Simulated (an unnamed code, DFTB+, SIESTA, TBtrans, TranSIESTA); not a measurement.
**Transport through ethenedithiolate between two Ag chains (relaxed at zero bias, lead layers held)**

A study of how the conductance of ethenedithiolate between two Ag chains (relaxed at zero bias, lead layers held) changes with the level of theory. The current runs along the third cell vector; the first and last atoms are layers of the leads.

Program: SIESTA 5.4.2, the unnamed code, TranSIESTA 5.4.2, TBtrans 5.4.2 and DFTB+ 25.1. Level of theory: PBE, numerical atomic orbitals (DZP), PseudoDojo norm-conserving files converted to PSML; other levels are named step by step, in the first sound run; inputs show where later runs differ. Results are calculated unless marked as measured.

### Step 1. The starting structure

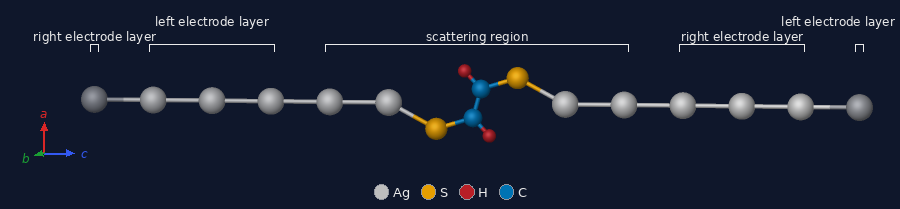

The starting structure, seen from the side, with the c axis across the page (silver light grey, sulfur orange, hydrogen red, carbon blue). Some periodic images of atoms are drawn too.

The cell holds 16 atoms: 10 Ag, 2 S, 2 H and 2 C. Cell: a = 9.377 Å, b = 9.000 Å, c = 31.924 Å, α = 90.0°, β = 90.0°, γ = 90.0°. Regions: left electrode layer, 3 atoms (3 Ag); scattering region, 10 atoms (4 Ag, 2 S, 2 H and 2 C); right electrode layer, 3 atoms (3 Ag). Vacuum lies along a and b. The structure's axis is c.

Structure file:

```cif
data_structure
_symmetry_space_group_name_H-M 'P 1'
_symmetry_Int_Tables_number 1
_cell_length_a 9.3775
_cell_length_b 9.0000
_cell_length_c 31.9239
_cell_angle_alpha 90.000
_cell_angle_beta 90.000
_cell_angle_gamma 90.000
_cell_volume 2694.28
loop_
_atom_site_label
_atom_site_type_symbol
_atom_site_fract_x
_atom_site_fract_y
_atom_site_fract_z
_atom_site_occupancy
Ag1 Ag 0.50000 0.50000 0.04166 1
Ag2 Ag 0.50000 0.50000 0.12498 1
Ag3 Ag 0.50000 0.50000 0.20831 1
Ag4 Ag 0.50000 0.50000 0.29163 1
Ag5 Ag 0.50000 0.50000 0.37495 1
S6 S 0.37764 0.50000 0.44241 1
H7 H 0.65342 0.50000 0.48253 1
C8 C 0.43131 0.50000 0.49429 1
C9 C 0.56869 0.50000 0.50571 1
H10 H 0.34658 0.50000 0.51747 1
S11 S 0.62236 0.50000 0.55759 1
Ag12 Ag 0.50000 0.50000 0.62505 1
Ag13 Ag 0.50000 0.50000 0.70837 1
Ag14 Ag 0.50000 0.50000 0.79169 1
Ag15 Ag 0.50000 0.50000 0.87502 1
Ag16 Ag 0.50000 0.50000 0.95834 1
```

### Step 2. Relaxation with the leads held

Contact distances set the coupling to the leads, so they are relaxed before any transport step; the lead layers are held so that they stay copies of the electrode cell.

The input, RELAX.fdf:

```
SystemLabel RELAX
NumberOfAtoms 16
NumberOfSpecies 4
%block ChemicalSpeciesLabel
  1 47 Ag
  2 16 S
  3 1 H
  4 6 C
%endblock ChemicalSpeciesLabel
LatticeConstant 1.0 Ang
%block LatticeVectors
  9.377461 0.000000 0.000000
  0.000000 9.000000 0.000000
  0.000000 0.000000 31.923852
%endblock LatticeVectors
AtomicCoordinatesFormat Ang
%block AtomicCoordinatesAndAtomicSpecies
  4.688730 4.500000 1.330000 1
  4.688730 4.500000 3.990000 1
  4.688730 4.500000 6.650000 1
  4.688730 4.500000 9.310000 1
  4.688730 4.500000 11.970000 1
  3.541318 4.500004 14.123380 2
  6.127461 4.500004 15.404293 3
  4.044577 4.500004 15.779510 4
  5.332885 4.500003 16.144342 4
  3.250001 4.500004 16.519560 3
  5.836144 4.500005 17.800473 2
  4.688730 4.500000 19.953852 1
  4.688730 4.500000 22.613852 1
  4.688730 4.500000 25.273852 1
  4.688730 4.500000 27.933852 1
  4.688730 4.500000 30.593852 1
%endblock AtomicCoordinatesAndAtomicSpecies
XC.Functional GGA
XC.Authors PBE
PAO.BasisSize DZP
PAO.EnergyShift 0.01 Ry
PAO.SplitNorm 0.15
Mesh.Cutoff 300 Ry
ElectronicTemperature 800 K
Spin non-polarized
MaxSCFIterations 100
SCF.MustConverge false
SCF.DM.Tolerance 0.0002
SCF.H.Tolerance 0.002 eV
SCF.Mixer.Method Pulay
SCF.Mixer.Weight 0.1
SCF.Mixer.History 10
WriteMullikenPop 1
%block kgrid.MonkhorstPack
  1 0 0 0.0
  0 1 0 0.0
  0 0 3 0.0
%endblock kgrid.MonkhorstPack
MD.TypeOfRun Broyden
MD.Steps 40
MD.MaxForceTol 0.05 eV/Ang
MD.MaxDispl 0.15 Ang
Geometry.Must.Converge false
WriteForces true
WriteMDXmol true
%block Geometry.Constraints
  atom [1 -- 3]
  atom [14 -- 16]
%endblock Geometry.Constraints
```

Run with:

```
$ OMP_NUM_THREADS=1 mpirun -n 2 siesta RELAX.fdf > relax.out
```

Output:

```text
[set-up: chosen lines alone; mixer, timer, moment and ruler lines and repeats of a warning are left out throughout]
                           *  WELCOME TO SIESTA  *
reinit: Reading from file RELAX.fdf
reinit: System Label: RELAX
Semicore shell(s) with  8 electrons included in the valence for Ag
%block PAO.Basis                 # Define Basis set
# WARNING: This information might be incomplete!
Ag                    5                    # Species label, number of l-shells
 n=4   0   1                         # n, l, Nzeta
   2.481
   1.000
 n=5   0   2                         # n, l, Nzeta
   6.899      5.057
   1.000      1.000
 n=4   1   1                         # n, l, Nzeta
   2.799
   1.000
 n=5   1   1                         # n, l, Nzeta
   6.899
   1.000
 n=4   2   2                         # n, l, Nzeta
   4.369      2.859
   1.000      1.000
S                     2                    # Species label, number of l-shells
 n=3   0   2                         # n, l, Nzeta
   4.449      3.085
   1.000      1.000
 n=3   1   2 P   1                   # n, l, Nzeta, Polarization, NzetaPol
   5.501      3.851
   1.000      1.000
H                     1                    # Species label, number of l-shells
 n=1   0   2 P   1                   # n, l, Nzeta, Polarization, NzetaPol
   5.233      3.529
   1.000      1.000
C                     2                    # Species label, number of l-shells
 n=2   0   2                         # n, l, Nzeta
   4.484      3.048
   1.000      1.000
 n=2   1   2 P   1                   # n, l, Nzeta, Polarization, NzetaPol
   5.436      3.692
   1.000      1.000
%endblock PAO.Basis
siesta: System type = chain
initatomlists: Number of atoms, orbitals, and projectors:     16   252   242
redata: Spin configuration                          = none
redata: Mesh Cutoff                                 =   300.0000 Ry
redata: Max. number of SCF Iter                     =      100
Total number of electrons:   212.000000
siesta: k-grid: Number of k-points = 2
  [ 1 -- 3 ]
  [ 14 -- 16 ]
                        Begin Broyden opt. move =      0
Attempting to read DM from file... Failed...
InitMesh: MESH = 100 x 96 x 360 = 3456000
InitMesh: Mesh cutoff (required, used) =   300.000   314.291 Ry
[...]
iscf     Eharris(eV)        E_KS(eV)     FreeEng(eV)     dDmax    Ef(eV) dHmax(eV)
   scf:    1   -42812.295425   -43006.392102   -43006.803411  1.843100 -2.228510 30.233450
   scf:    2   -43041.778559   -43068.884408   -43069.083856  1.052982 -3.093860 26.854030
   scf:    3   -43099.680840   -43096.847385   -43097.047086  0.605707 -3.715217  7.964863
   scf:    4   -43098.140828   -43101.487079   -43101.569958  0.489313 -3.838372  6.305544
   scf:    5   -43099.734909   -43100.636982   -43100.692287  0.035692 -3.790553  7.318250
   scf:    6   -43082.618743   -43099.499647   -43099.587411  0.715916 -4.277201  9.405100
   scf:    7   -43105.963117   -43104.746596   -43104.941332  0.337068 -4.183547  1.047943
   scf:    8   -43102.109739   -43103.739894   -43103.912636  0.155565 -4.262958  4.326773
   scf:    9   -43103.863455   -43103.802181   -43103.976694  0.006213 -4.258651  4.206980
   scf:   10   -43101.907623   -43104.346718   -43104.520378  0.303409 -4.190614  2.869443
   scf:   11   -43104.247791   -43104.298788   -43104.469625  0.009965 -4.180192  3.024269
   scf:   12   -43104.929450   -43104.863019   -43105.056847  0.127407 -4.198867  0.249019
[... 93 or more further cycles, with the geometry moves between them ...]
   scf:    2   -42993.255231   -43069.011245   -43069.105930  0.473607 -3.835113 24.667593
   scf:    3   -43115.090104   -43104.434433   -43104.604590  0.404683 -4.143148  3.444641
   scf:    4   -43104.761528   -43105.108935   -43105.303892  0.169641 -4.192671  0.796287
   scf:    5   -43105.118532   -43105.137960   -43105.332433  0.037411 -4.183944  0.212142
   scf:    6   -43105.140416   -43105.139434   -43105.334098  0.004297 -4.185235  0.111195
   scf:    7   -43105.118863   -43105.134191   -43105.329268  0.016768 -4.190240  0.305383
   scf:    8   -43105.140059   -43105.140042   -43105.334848  0.012962 -4.186782  0.015547
   scf:    9   -43105.140024   -43105.140037   -43105.334832  0.000380 -4.186708  0.019699
   scf:   10   -43105.139807   -43105.139976   -43105.334827  0.001717 -4.187240  0.024296
   scf:   11   -43105.140060   -43105.140025   -43105.334855  0.000669 -4.187082  0.007424
   scf:   12   -43105.140052   -43105.140041   -43105.334858  0.000398 -4.186979  0.002327
   scf:   13   -43105.140036   -43105.140039   -43105.334859  0.000086 -4.187005  0.000113
SCF Convergence by DM+H criterion
max |DM_out - DM_in|         :     0.0000857722
max |H_out - H_in|      (eV) :     0.0001127345
SCF cycle converged after 13 iterations
[...]
siesta: E_KS(eV) =           -43105.1400
[...]
Max    0.036634    constrained
[...]
outcoor: Relaxed atomic coordinates (Ang):
[...]
siesta: Final energy (eV):
siesta:  Band Struct. =   -6308.736616
siesta:       Kinetic =   14988.511903
siesta:       Hartree =   33000.913633
siesta:         Edftu =       0.000000
siesta:       Eso     =       0.000000
siesta:    Ext. field =       0.000000
siesta:         Exch. =   -6249.414274
siesta:         Corr. =    -361.301795
siesta:     Bulk bias =       0.000000
siesta:   Exch.-corr. =   -6610.716069
siesta:  Ion-electron =  -81709.135414
siesta:       Ion-ion =   -2774.714093
siesta:       Ekinion =       0.000000
siesta: D3 dispersion =       0.000000
siesta:         Total =  -43105.140039
siesta:         Fermi =      -4.187005
[...]
WARNING: BASIS_ENTHALPY and BASIS_HARRIS_ENTHALPY files are deprecated. They will be removed in future releases.
[...]
Mulliken Atomic Populations:
Atom #   charge [q] valence [e]  Species
     1     0.004908   18.995092  Ag
     2    -0.017696   19.017696  Ag
     3     0.034631   18.965369  Ag
     4    -0.076483   19.076483  Ag
     5     0.059956   18.940044  Ag
     6    -0.043446    6.043446  S
     7    -0.205663    1.205663  H
     8     0.243793    3.756207  C
     9     0.243793    3.756207  C
    10    -0.205663    1.205663  H
    11    -0.043445    6.043445  S
    12     0.059956   18.940044  Ag
    13    -0.076483   19.076483  Ag
    14     0.034631   18.965369  Ag
    15    -0.017696   19.017696  Ag
    16     0.004908   18.995092  Ag
--------------------
 Total     0.000000
[...]
Job completed
Job completed
```

It took 3.7 min on 2 MPI ranks of AMD EPYC 7R43, shared host; peak memory 0.91 GiB.

Step by step:

```tsv
step	energy less that of the first step (eV)
1	0.0000
2	-0.1376
3	-0.2074
4	-0.2234
5	-0.2417
6	-0.2630
7	-0.2688
```

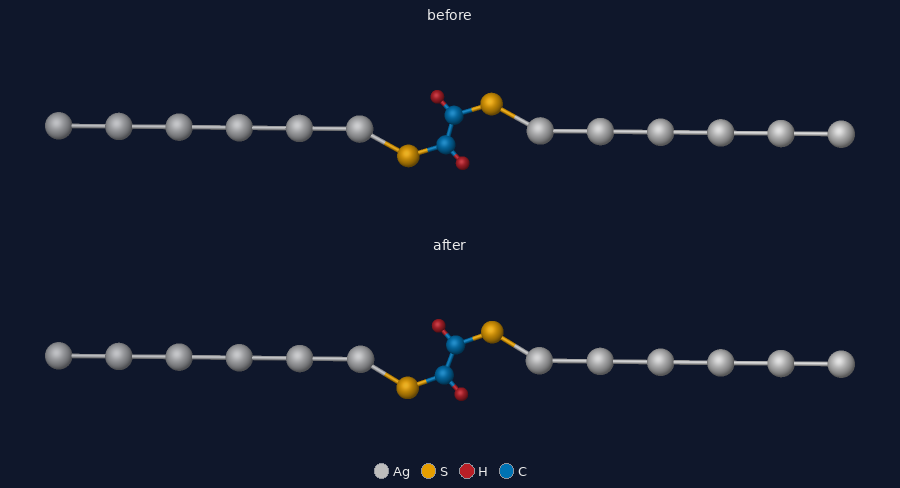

Before and after, at one scale.

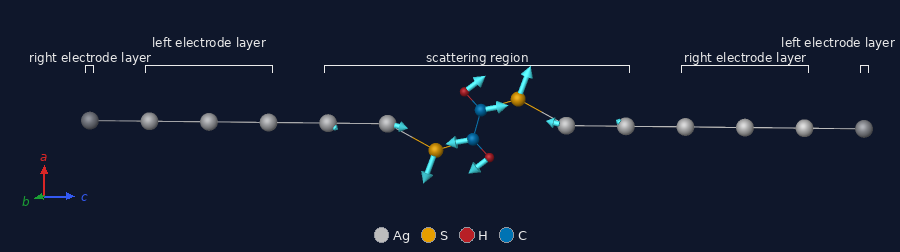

Displacements in the relaxation, exaggerated; the longest in the cell stands for 0.09 Å. Some periodic images of atoms are drawn too.

The atoms that moved most (Å):

```tsv
atom	dx	dy	dz	length
S6	-0.085	0.000	-0.033	0.091
S11	0.085	0.000	0.033	0.091
H7	0.043	0.000	0.057	0.071
H10	-0.043	0.000	-0.057	0.071
C9	0.013	0.000	0.070	0.071
C8	-0.013	0.000	-0.070	0.071
Ag5	-0.009	0.000	0.042	0.043
Ag12	0.009	0.000	-0.042	0.043
```

Numbers from this step:

* free energy: -43105.3349 eV
* Fermi energy: -4.187 eV
* orbitals: 252
* largest force component on a free atom: 0.03663 eV/Å
* geometry steps: 8

The path lists 7 of the run's 8 geometries; the energy of the last one is missing from the table. From the first geometry to the last the energy changes by -0.272 eV.

(Continued in part 2 of 5.)

[Logs are printed without paths, hosts, clocks, repeated set-up lines and the standing remarks that a program may print on its own settings, such as how far it seeks lower states.]

[Hosts, paths, dates, database ids (printed as entryN), source tags and the programs' standing remarks are cut or masked in the printed files.]

[The hand estimate by Mott's formula is printed only where it lies within 25 % of the full integral.]
